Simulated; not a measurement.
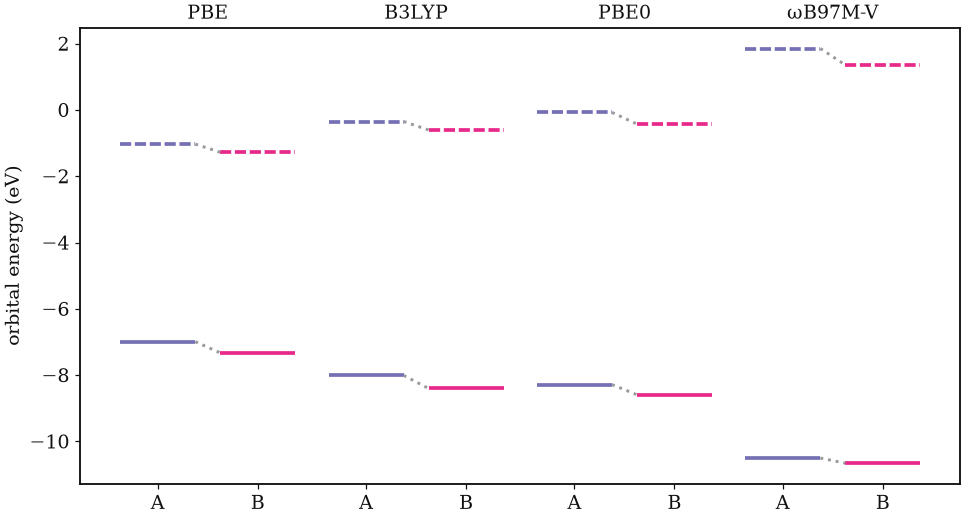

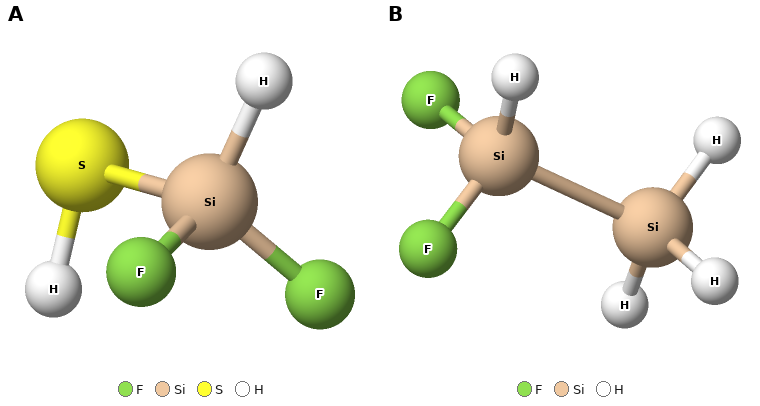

One change: A, SiH₂SF₂ (SMILES F[SiH](F)S), becomes B, Si₂H₄F₂ (SMILES F[SiH](F)[SiH3]). SH on Si is replaced by SiH₃. HOMO (solid) and LUMO (dashed) computed in def2-TZVPP at PBE0-D4/def2-TZVP geometries, both minima by their frequencies, gas phase. Empty levels above zero depend strongly on the basis.

What does the change do to HOMO and LUMO?

Answer. PBE: the HOMO falls by 0.34 eV, the LUMO falls by 0.25 eV, and the separation goes from 5.96 to 6.05 eV. B3LYP: the HOMO falls by 0.39 eV, the LUMO falls by 0.26 eV, and the separation goes from 7.66 to 7.80 eV. PBE0: the HOMO falls by 0.31 eV, the LUMO falls by 0.35 eV, and the separation goes from 8.21 to 8.17 eV. ωB97M-V: the HOMO falls by 0.16 eV, the LUMO falls by 0.50 eV, and the separation goes from 12.36 to 12.02 eV.

Do the functionals agree on the effect?

Answer. They agree on the direction for both levels; the HOMO shift lies between −0.39 and −0.16 eV and the LUMO shift between −0.50 and −0.25 eV, while the separations themselves differ by up to 6.4 eV between functionals.
